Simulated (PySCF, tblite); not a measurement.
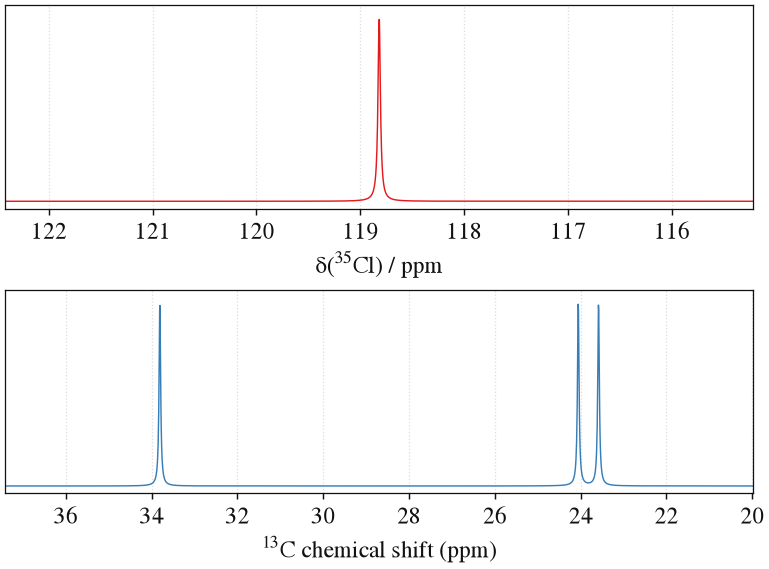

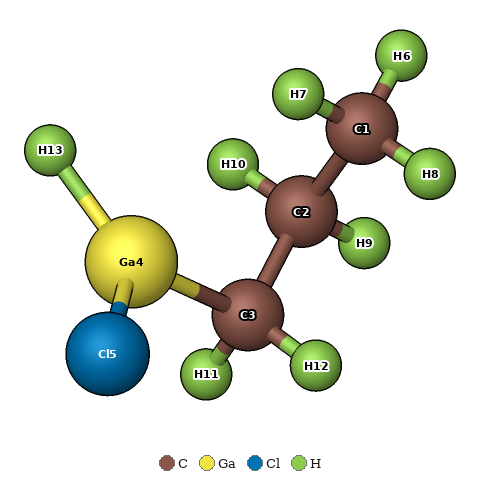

Spectrum and numbered structure of C₃H₈ClGa, SMILES CC[CH2][GaH][Cl], singlet. GIAO shifts, PBE0/pcSseg-1 in PySCF, at a GFN2-xTB geometry (a minimum by its frequencies), against HCl for ³⁵Cl and TMS for ¹³C computed at the same level (Cl: the usual scale starts at aqueous chloride instead). Gas phase, fully decoupled, line heights follow the number of nuclei, widths are arbitrary (no quadrupolar broadening); values of one conformer, averaged over methyl-type rotors and exact or near symmetry; other conformers aren't averaged in.

### Where does the ³⁵Cl line lie?

At 118.8 ppm (Cl5).

### Which atoms give which ¹³C line?

```csv
δ (ppm),nuclei,atoms
33.8,1,C3
24.1,1,C1
23.6,1,C2
```

The order of signals that lie close, as those under 2 ppm apart, is within the error of the method.

Caveats: the tight-binding geometry is rougher than a DFT one and adds to the error; relativity, spin-orbit coupling included, is left out, which matters for Ga nuclei and their neighbours.

Wall times with 13 atoms in the input: PBE0/pcSseg-1 NMR shielding in PySCF, 37 s, on one thread of Arm Neoverse N1. Time covers all that its run computed. The hosts were shared, so the times are rough.
